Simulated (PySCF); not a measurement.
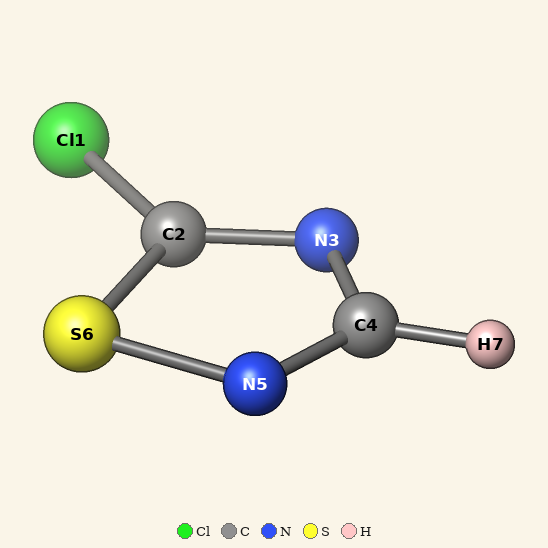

Distant atoms are faded towards the background colour. The geometry was computed by an optimisation with PBE0-D3(BJ)/def2-SVP. No frequency run is at hand to confirm it as a minimum.

### How is the 5-membered ring C2–N3–C4–N5–S6 puckered?

It is planar. The Cremer–Pople amplitude Q is 0.00 Å.

### Give the torsion angles round the ring, beginning with the bond from its second to its third atom.

0°, 0°, 0°, 0°, 0°.

Run time: the PBE0-D3(BJ)/def2-SVP geometry optimisation behind this (7 atoms in its input) needed 13 s of wall time on one thread (processor not recorded).
